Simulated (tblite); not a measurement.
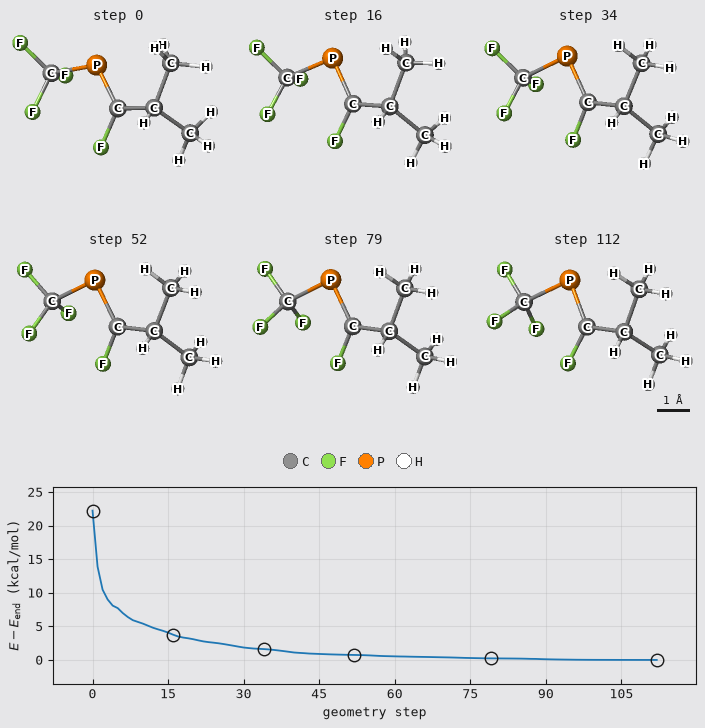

Frames of a relaxation of C5H7F4P, marked on the history of the run. The picture is a ball-and-stick view, seen at a tilt.

Method: tblite, GFN2-xTB geometry optimisation, gas phase. 

Question: What happens along the run?

Answer: The energy falls by 22.2 kcal/mol in 112 geometry steps. An F atom moves most after the best rigid fit: 1.04 Å. By element the largest moves are F 1.04 Å, H 0.85 Å, P 0.30 Å, C 0.28 Å. Among the contacts that change: C–F 1.390 → 1.338 Å, C–P 1.864 → 1.908 Å, C–H 1.125 → 1.087 Å, C–P 1.660 → 1.686 Å. Bond angles that change, for instance: C–P–C 116.6° → 97.3°, P–C–F 108.4° → 113.3°, H–C–H 113.4° → 108.6°. Groups turn about C–P by about 35°, C–C by about 35°, C–C by about 25°. From step 0 to 16: an H atom moves most (0.32 Å), energy −18.5 kcal/mol. From step 16 to 34: an H atom moves most (0.36 Å), energy −2.14 kcal/mol. From step 34 to 52: an F atom moves most (0.23 Å), energy −0.87 kcal/mol. From step 52 to 79: an F atom moves most (0.32 Å), energy −0.51 kcal/mol. From step 79 to 112: an F atom moves most (0.26 Å), energy −0.23 kcal/mol.

Time and hardware: the GFN2-xTB geometry optimisation behind this (17 atoms in its input) took 0.86 s of wall time on one thread of AMD EPYC 7R13, with a peak memory of 0.18 GiB. The host was shared, so the time is rough.
